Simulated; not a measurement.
## Dielectric-response calculation, with input and output: AcClO

The run: dielectric-response calculation of AcClO (P4/nmm, 6 atoms in the cell). Method and program: DFT PBEsol, scalar-relativistic, plane waves, PAW, no spin polarisation.

It belongs to a series of runs on one base structure; here: independent-particle optical spectrum. Figures and captions count atoms from 1; the log counts them from 0 in places.

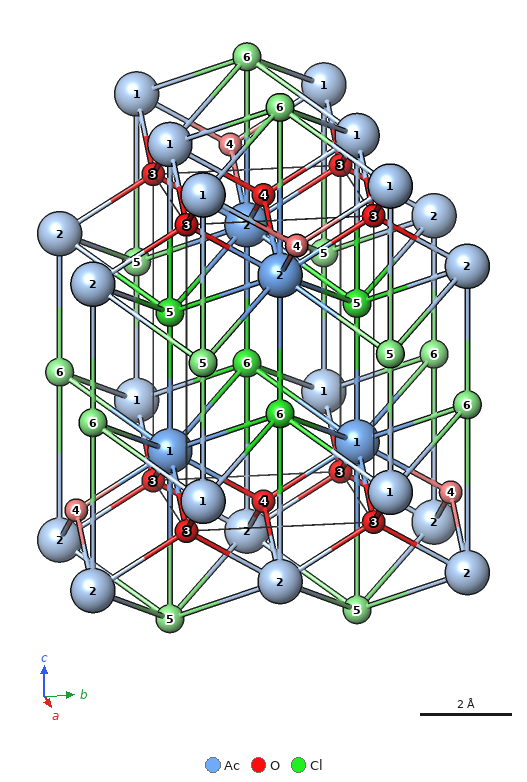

**Figure 1.** The structure (ball-and-stick view of the cell of the calculation, seen slightly off an axis; neighbours outside the cell are drawn fainter; atoms are numbered from 1 in the order of the input).

Input:
```yaml
crystal:
  lattice:
    - [4.2077013955, 0.0, 0.0]
    - [0.0, 4.2077013955, 0.0]
    - [0.0, 0.0, 7.0402765848]
  atoms:
    - { symbol: Ac, position: [0.5, 0.0, 0.1795478914] }
    - { symbol: Ac, position: [0.0, 0.5, 0.8204521086] }
    - { symbol: O, position: [0.0, 0.0, 0.0] }
    - { symbol: O, position: [0.5, 0.5, 0.0] }
    - { symbol: Cl, position: [0.5, 0.0, 0.6314633628] }
    - { symbol: Cl, position: [0.0, 0.5, 0.3685366372] }
basis:
  ecutwfc: 600
  ecutrho_ratio: 5
kpoints:
  mp_grid: { grid: [6, 6, 4] }
hamiltonian:
  xc: pbesol
scf:
  occupations: { method: gaussian, width: 0.05 }
  n_extra_bands: 43
output:
  forces: true
  stress: true
  eigenvalues: true
  optics: { de: 0.05 }
  efg: {}
```

Hardware: 4 threads of Arm Neoverse V1, 24 GiB of memory available, shared host.

Launch command:
```bash
dft run input.yaml --threads 4 --pin off --max-ram 8192MiB --backend cpu --events-out ev --progress --plain --runs-dir out
```

Log:
```
scf.n_extra_bands = 43 over 34 filled bands (N_el = 68.0): the run solves 77 bands
Ac: output.efg is read without spin–orbit coupling, which moves field gradients at and beside such atoms by some per cent and up to a factor of two; PAW files take it under magnetization.noncollinear and magnetization.spin_orbit
Engine: dft, aarch64-unknown-linux-gnu
Pseudopotentials: kind: paw
Pseudopotential: Ac, paw, valence charge 21, recommended cutoff 590 eV (normal), Ac.paw
Pseudopotential: O, paw, valence charge 6, recommended cutoff 420 eV (normal), O.paw
Pseudopotential: Cl, paw, valence charge 7, recommended cutoff 420 eV (normal), Cl.paw
Functional definition: PBEsol
  exchange = pbesol_x
  correlation = pbesol_c
Crystal: 6 atoms, lattice volume = 124.646 Å³
Basis set: ecut = 600 eV, 4177 PW (Γ), exchange–correlation on 80×80×128 points (8 copies of the dense FFT grid, shifted against one another)
Bands: 77, of which v1, the nominal top of the filled ones, is band 34 counted from 1 (33 counted from 0)
Symmetry: 16 space group operations
Space group: P4/nmm (ITA 129), of the structure as read, at distance tolerance 5.0e-5 Å
k-points: 30 of 144
Non-local potential: Ac, projectors of the file, l = 0: 3, l = 1: 3, l = 2: 3, l = 3: 3
Non-local potential: O, projectors of the file, l = 0: 2, l = 1: 2, l = 2: 1
Non-local potential: Cl, projectors of the file, l = 0: 2, l = 1: 2, l = 2: 2
PAW form: soft (Blöchl's): semilocal exchange-correlation on the pseudo side does not see the compensation charge
PAW frozen core: Ac, regenerated for the run's functional, and the local potential with it (the file was generated under x = pbe(κ = 0.804, μ = 0.2195149727645171), c = pbe(β = 0.06672455060314922))
PAW frozen core: O, regenerated for the run's functional, and the local potential with it (the file was generated under x = pbe(κ = 0.804, μ = 0.2195149727645171), c = pbe(β = 0.06672455060314922))
PAW frozen core: Cl, regenerated for the run's functional, and the local potential with it (the file was generated under x = pbe(κ = 0.804, μ = 0.2195149727645171), c = pbe(β = 0.06672455060314922))
PAW one-centre angular grid: Ac, 590 points (default); XC on 64 Gauss nodes
PAW one-centre angular grid: O, 110 points (default); XC on 64 Gauss nodes
PAW one-centre angular grid: Cl, 110 points (default); XC on 64 Gauss nodes
Initial density: superposition of atomic densities (chi_scale 0.1, normalization cell, long waves kept (reshape's long-wave potential 0.03 eV rms))
Initial wavefunctions: pseudopotential atomic-orbital guess
Functional: x = pbesol(κ = 0.804, μ = 0.12345679012345678), c = pbesol(β = 0.046)
SCF iter   1: F=—  HF=-34979.405577 eV  |F-HF|=—  |Δ(HF+E_count)|=         —  Δρ=7.19e-2  dr2=1.66e1  ethr=3.10e-3  ⟨swp⟩=9.8  Hψ=13345  notcnv=0  defer=511
preconditioner: auto → Resta (q_TF=auto, 2.466 Å⁻¹)  ε∞=2.6  [insulator: Δε(μ)=2.333 eV  Ē_g=17.426 eV  σ=0.050 eV  W_gap=1.00  n_scr=36 (ndim 8)  ℏωp=22.1 eV  f_vac=0.000  D(μ)=0.00/eV (n_scr^D=0)  ε∞_Penn≈2.6]
SCF iter   2: F=—  HF=-34975.691408 eV  |F-HF|=—  |Δ(HF+E_count)|=    3.71e0  Δρ=3.33e-2  dr2=4.43e0  ethr=3.10e-3  ⟨swp⟩=2.8  Hψ=3418  notcnv=0  defer=1151
SCF iter   3: F=—  HF=-34974.366651 eV  |F-HF|=—  |Δ(HF+E_count)|=    1.32e0  Δρ=1.03e-2  dr2=6.01e-1  ethr=3.10e-3  ⟨swp⟩=2.5  Hψ=2883  notcnv=0  defer=1121
SCF iter   4: F=—  HF=-34974.172624 eV  |F-HF|=—  |Δ(HF+E_count)|=   1.94e-1  Δρ=3.74e-3  dr2=2.20e-2  ethr=8.84e-4  ⟨swp⟩=2.3  Hψ=2790  notcnv=0  defer=1110
SCF iter   5: F=—  HF=-34974.167655 eV  |F-HF|=—  |Δ(HF+E_count)|=   4.97e-3  Δρ=1.25e-3  dr2=1.70e-3  ethr=3.24e-5  ⟨swp⟩=2.1  Hψ=2533  notcnv=0  defer=1110
SCF iter   6: F=—  HF=-34974.167449 eV  |F-HF|=—  |Δ(HF+E_count)|=   2.06e-4  Δρ=1.93e-4  dr2=3.69e-5  ethr=2.50e-6  ⟨swp⟩=2.0  Hψ=2218  notcnv=0  defer=1110
SCF iter   7: F=—  HF=-34974.167428 eV  |F-HF|=—  |Δ(HF+E_count)|=   2.07e-5  Δρ=3.87e-5  dr2=1.42e-6  ethr=5.43e-8  ⟨swp⟩=3.0  Hψ=2324  notcnv=0  defer=1110
SCF iter   8: F=—  HF=-34974.167472 eV  |F-HF|=—  |Δ(HF+E_count)|=   4.37e-5  Δρ=6.61e-6  dr2=6.25e-8  ethr=2.09e-9  ⟨swp⟩=2.4  Hψ=2345  notcnv=0  defer=1110
SCF iter   9: F=—  HF=-34974.167472 eV  |F-HF|=—  |Δ(HF+E_count)|=   8.70e-8  Δρ=1.74e-6  dr2=3.74e-9  ethr=9.19e-11  ⟨swp⟩=2.0  Hψ=1838  notcnv=0  defer=1110
SCF iter  10: F=—  HF=-34974.167472 eV  |F-HF|=—  |Δ(HF+E_count)|=   2.38e-9  Δρ=4.56e-7  dr2=2.60e-10  ethr=5.50e-12  ⟨swp⟩=2.1  Hψ=1852  notcnv=0  defer=1110
SCF iter  11: F=—  HF=-34974.167472 eV  |F-HF|=—  |Δ(HF+E_count)|=  2.18e-11  Δρ=1.37e-7  dr2=1.29e-11  ethr=1.00e-12  ⟨swp⟩=2.0  Hψ=1570  notcnv=0  defer=1110
SCF iter  12: F=-34974.167472 eV  HF=-34974.167472 eV  |F-HF|=2.18e-11  |Δ(HF+E_count)|=  1.46e-11  Δρ=1.95e-8  dr2=2.94e-13  ethr=1.00e-12  ⟨swp⟩=16.6  Hψ=19465  notcnv=0
SCF 1 converged in 12 iterations: F = -34974.167472 eV  dr2 = 2.94e-13
  greatest PAW one-centre occupation: 0.994 electrons in one spin orbital (limit 2), on the Ac atom at site 1 (counted from 0), in its partial waves of l = 2
```

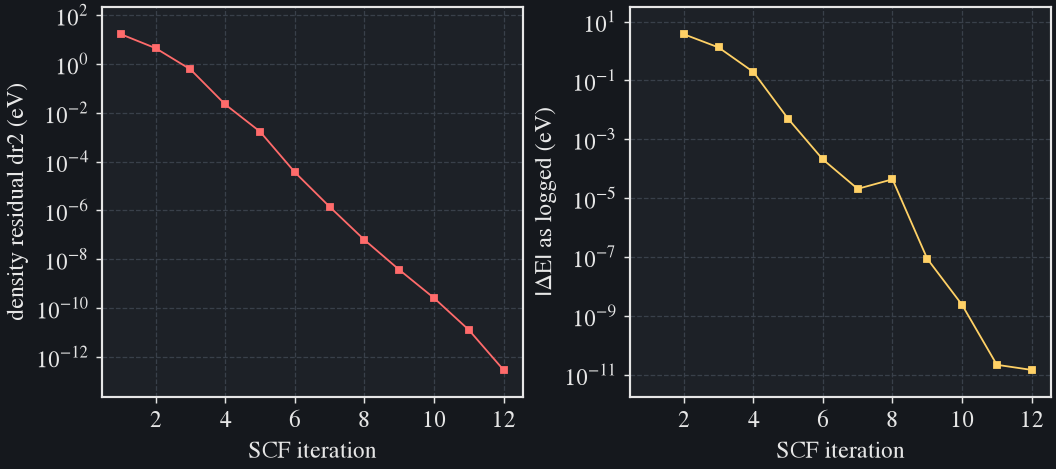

**Figure 2.** Convergence of the self-consistent field: density residual dr2 and size of the energy change against the SCF iteration. The residual falls at every step.

```
Optics k sum: 0 of 30 k-points
Optics k sum: 2 of 30 k-points
Optics k sum: 3 of 30 k-points
Optics k sum: 5 of 30 k-points
Optics k sum: 6 of 30 k-points
Optics k sum: 8 of 30 k-points
Optics k sum: 9 of 30 k-points
Optics k sum: 11 of 30 k-points
Optics k sum: 12 of 30 k-points
Optics k sum: 14 of 30 k-points
Optics k sum: 15 of 30 k-points
Optics k sum: 17 of 30 k-points
Optics k sum: 18 of 30 k-points
Optics k sum: 20 of 30 k-points
Optics k sum: 21 of 30 k-points
Optics k sum: 23 of 30 k-points
Optics k sum: 24 of 30 k-points
Optics k sum: 26 of 30 k-points
Optics k sum: 27 of 30 k-points
Optics k sum: 29 of 30 k-points
Optics k sum: 30 of 30 k-points
Optics k sum: 0 of 30 k-points
Optics k sum: 2 of 30 k-points
Optics k sum: 3 of 30 k-points
Optics k sum: 5 of 30 k-points
Optics k sum: 6 of 30 k-points
Optics k sum: 8 of 30 k-points
Optics k sum: 9 of 30 k-points
Optics k sum: 11 of 30 k-points
Optics k sum: 12 of 30 k-points
Optics k sum: 14 of 30 k-points
Optics k sum: 15 of 30 k-points
Optics k sum: 17 of 30 k-points
Optics k sum: 18 of 30 k-points
Optics k sum: 20 of 30 k-points
Optics k sum: 21 of 30 k-points
Optics k sum: 23 of 30 k-points
Optics k sum: 24 of 30 k-points
Optics k sum: 26 of 30 k-points
Optics k sum: 27 of 30 k-points
Optics k sum: 29 of 30 k-points
Optics k sum: 30 of 30 k-points
SCF converged after 12 iterations
Free energy (F): -34974.167472 eV
Harris-Foulkes:  -34974.167472 eV  (|F-HF|=2.18e-11)
Internal energy: -34974.167472 eV  (E = F + TS)
E sigma→0 (E₀):  -34974.167472 eV
Fermi energy:    11.488887 eV
--- Per-component energies (eV) ---
  E_band       = -1197.221380
  E_kinetic    = 1473.014003
  E_local      = -8364.576739  (includes V_loc(G=0)·N_el)
  E_nonlocal   = 1423.864984
  E_hartree    = 3047.468185
  E_xc         = -1589.971474
  E_vxc        = -883.685211  (∫ρ·V_xc dr)
  E_paw        = -24546.496450  (= ΣΔE_a)
  E_vpaw       = -940.776450  (= ΣTr[D̂ρ^β])
  E_aug_tail   = 0.001673  (compensation charges beyond the density's cutoff)
  E_ewald      = -6418.174711
  E_core_change = 0.703058  (= ΣΔE_core)
  E_smearing   = -0.000000  (= −TS)
  E_closure    = -0.000000  (closes the sum)
  Σ components = -34974.167472   (vs F -34974.167472, Δ=0.00e0)
--- Forces (eV/Å), atoms counted from 1 ---
  atom   1  Ac    -0.00000000     0.00000000     0.00036582
  atom   2  Ac     0.00000000     0.00000000    -0.00036582
  atom   3  O      0.00000000     0.00000000    -0.00000000
  atom   4  O     -0.00000000     0.00000000     0.00000000
  atom   5  Cl     0.00000000     0.00000000    -0.00090571
  atom   6  Cl    -0.00000000     0.00000000     0.00090571
  max |Σ_I F_I| component: 8.34e-17 eV/Å
--- Stress (GPa, compression-positive) ---
        0.050354       0.000000       0.000000
        0.000000       0.050354       0.000000
        0.000000       0.000000       0.014024
  P = ⅓ Tr σ = 0.0382 GPa (0.382 kbar)
--- PAW observables at the nuclei: V_zz in 10²¹ V/m², potentials from the cell's mean, atoms counted from 1 ---
  atom   1  Ac V_zz =   +10.656630   η = 0.0000   by run symmetry: allowed
            electrostatic potential = -20235.591985 V   contact ρ = none
  atom   2  Ac V_zz =   +10.656630   η = 0.0000   by run symmetry: allowed
            electrostatic potential = -20235.591985 V   contact ρ = none
  atom   3  O  V_zz =    +0.256016   η = 0.0000   by run symmetry: allowed
            electrostatic potential = -627.539682 V   contact ρ = none
  atom   4  O  V_zz =    +0.256016   η = 0.0000   by run symmetry: allowed
            electrostatic potential = -627.539682 V   contact ρ = none
  atom   5  Cl V_zz =    -0.705843   η = 0.0000   by run symmetry: allowed
            electrostatic potential = -1781.164946 V   contact ρ = none
  atom   6  Cl V_zz =    -0.705843   η = 0.0000   by run symmetry: allowed
            electrostatic potential = -1781.164946 V   contact ρ = none
--- Band table (eV; the first three rows and the last of 30) ---
  k-point 0: bands = ["-61.4496", "-61.4495", "-61.4388", "-61.4388", "-61.4384", "-61.4384", "-61.4362", "-61.4360", "-61.4292", "-61.4290", "-22.5292", "-22.3973", "-6.9343", "-5.8792", "-4.6603", "-3.9990", "-2.6474", "-2.6474", "-2.0913", "-2.0404", "-2.0404", "-0.8501", "6.5836", "6.8886", "7.0358", "7.0358", "7.5143", "7.8995", "7.8995", "8.2589", "8.2589", "8.8932", "9.3677", "9.3677", "13.5810", "14.3676", "15.1539", "15.5157", "15.6696", "16.7727", "16.8466", "16.9602", "17.1300", "17.3114", "17.3114", "17.4653", "17.4653", "18.3990", "18.3990", "18.8253", "18.8253", "19.1561", "19.3226", "19.6053", "19.6053", "19.6086", "19.6742", "19.8416", "20.3407", "20.3407", "20.4370", "20.5630", "22.3178", "22.3178", "23.5351", "24.0951", "24.0951", "25.0331", "26.2201", "26.7843", "26.7905", "26.7905", "26.9546", "27.1160", "28.2130", "29.6441", "29.6441"]
  k-point 1: bands = ["-61.4496", "-61.4495", "-61.4387", "-61.4387", "-61.4384", "-61.4384", "-61.4362", "-61.4360", "-61.4292", "-61.4290", "-22.5283", "-22.3982", "-6.9310", "-5.8792", "-4.7174", "-3.9804", "-2.6399", "-2.6399", "-2.0499", "-2.0499", "-1.9225", "-0.9658", "6.1936", "7.0371", "7.0371", "7.3078", "7.5065", "7.8945", "7.8945", "8.3127", "8.3127", "8.6580", "9.3209", "9.3209", "13.8286", "14.7137", "15.2750", "15.5730", "15.7529", "16.4965", "16.5762", "17.0476", "17.0476", "17.1957", "17.3493", "17.8084", "17.8084", "18.1341", "18.1341", "18.9363", "18.9363", "18.9663", "19.3114", "19.3220", "19.6571", "19.7045", "19.7045", "19.8397", "20.1108", "20.3356", "20.3356", "21.2734", "22.3328", "22.3328", "23.6326", "24.0196", "24.0196", "24.1866", "24.8535", "25.2533", "26.6905", "26.9667", "26.9667", "29.2670", "30.1099", "30.1099", "30.4092"]
  k-point 2: bands = ["-61.4496", "-61.4495", "-61.4388", "-61.4388", "-61.4384", "-61.4384", "-61.4362", "-61.4360", "-61.4292", "-61.4290", "-22.5275", "-22.3991", "-6.9276", "-5.8792", "-4.7705", "-3.9632", "-2.6322", "-2.6322", "-2.0596", "-2.0596", "-1.6983", "-1.1395", "5.9769", "7.0401", "7.0401", "7.4989", "7.6201", "7.8789", "7.8789", "8.3680", "8.3865", "8.3865", "9.2627", "9.2627", "14.4609", "14.5099", "15.3700", "15.6467", "15.7564", "16.3856", "16.7625", "16.9517", "16.9517", "17.4723", "17.5373", "17.8960", "17.8960", "18.0303", "18.0303", "18.4363", "18.9773", "18.9773", "19.0128", "19.3213", "19.5779", "19.8059", "19.8059", "19.8384", "20.0209", "20.3249", "20.3249", "21.7816", "22.3481", "22.3481", "23.1560", "23.7437", "23.9432", "23.9432", "24.5788", "24.6225", "26.4276", "27.2101", "27.2101", "30.2479", "30.2580", "30.7425", "30.7425"]
  k-point 29: bands = ["-61.4495", "-61.4495", "-61.4388", "-61.4388", "-61.4384", "-61.4384", "-61.4361", "-61.4361", "-61.4289", "-61.4289", "-22.4080", "-22.4080", "-7.1856", "-7.1856", "-4.2517", "-4.2517", "-2.5542", "-2.5542", "-2.4017", "-2.4017", "-0.7581", "-0.7581", "6.3565", "6.3565", "6.4869", "6.4869", "8.0723", "8.0723", "8.7251", "8.7251", "8.8792", "8.8792", "9.2095", "9.2095", "15.9919", "15.9919", "16.1363", "16.1363", "16.9937", "16.9937", "17.3104", "17.3104", "17.8561", "17.8561", "17.8992", "17.8992", "17.9936", "17.9936", "18.4170", "18.4170", "18.4671", "18.4671", "19.0109", "19.0109", "19.1023", "19.1023", "19.8308", "19.8308", "20.9924", "20.9924", "21.1356", "21.1356", "21.1821", "21.1821", "23.0211", "23.0211", "23.6851", "23.6851", "24.8758", "24.8758", "25.9174", "25.9174", "27.8872", "27.8872", "29.5704", "29.5704", "29.9094"]
```

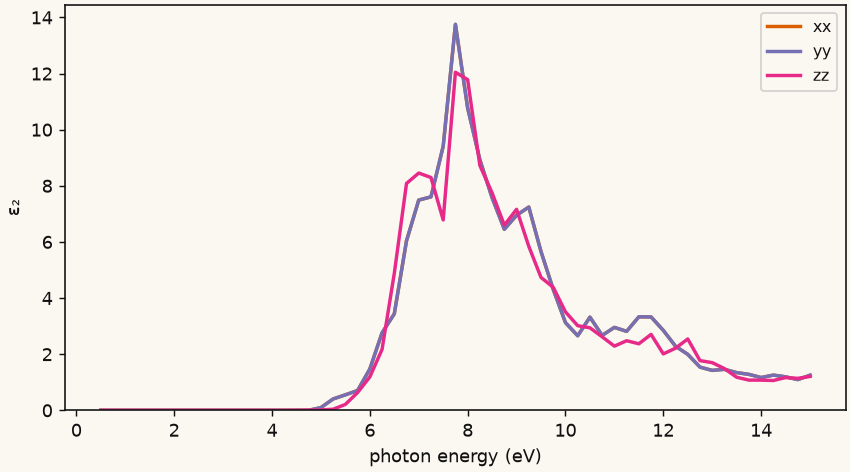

**Figure 3.** Imaginary part of the dielectric function from interband transitions of independent particles. Its largest value, about 13 on average over the axes, is at 7.8 eV.

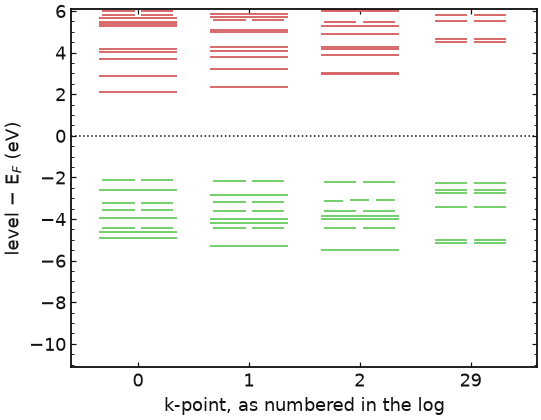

**Figure 4.** Kohn–Sham levels near the Fermi level (dotted) at the few k-points that the log prints; levels within 0.02 eV of each other stand side by side. Among these points the highest filled and lowest empty levels are 4.21 eV apart; the gap on the full mesh, 4.19 eV, has an edge at a point that isn't printed.

Summary:

```tsv
quantity	value
outcome	converged
space group (tolerance 0.01 Å)	P4/nmm (129)
electrons treated	68
free energy	−34974.1675 eV
Fermi energy	11.489 eV
gap on the k-point mesh	4.19 eV
pressure	0.04 GPa
largest force (length of the vector)	0.001 eV/Å
wall time	74 s (CPU time 4.5 min)
peak memory	1.8 GiB
```

Notes:

The program warns: the field gradients leave out spin–orbit coupling. Spin–orbit coupling is left out, which matters for Ac.
